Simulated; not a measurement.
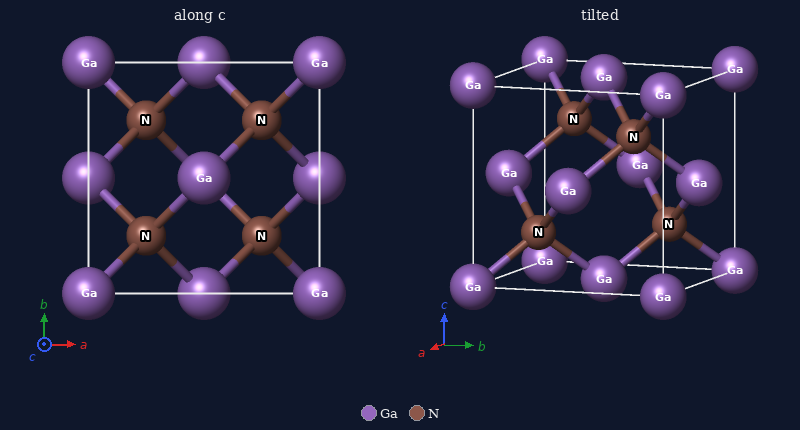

This ball-and-stick model is shown along the c axis and slightly off an axis. The frame is the conventional unit cell; atoms at its boundary are shown with their periodic copies.

GaN, space group F-43m (No. 216), a = 4.68 Å, b = 4.68 Å, c = 4.68 Å, α = 90.00°, β = 90.00°, γ = 90.00°.

Electronic-structure method: DFT, r2SCAN with spin-orbit coupling, plane waves, PAW. Parameters: a 500 eV plane-wave basis, k-points about 0.23 Å⁻¹ apart, Fermi-Dirac smearing of 0.02 eV, no moments seeded, so the run stays non-magnetic, spinor wavefunctions.

Question: Classify it as metallic or gapped, with the value.

Answer: A semiconductor at this level, with a gap of 1.38 eV, direct.

Question: Which way would the volume go on relaxing?

Answer: The computed pressure is -17.9 GPa (stretched: it would shrink).

Starting structure: a structure type filled with these elements by a generator (whether the compound takes this form wasn't checked). The cell was then strained or its atoms displaced on purpose. It was the input of a calculation with the program.

At this level of theory the cell isn't at rest (stretched, at -18 GPa), so its distances can differ from those at equilibrium, the more so the softer the solid.

The run behind this (2 atoms in its input) needed 3 s (wall time) on one NVIDIA H100 GPU, with 2 threads of AMD EPYC 7R13 (Zen 3). The host was shared with other jobs. The program was a development build.
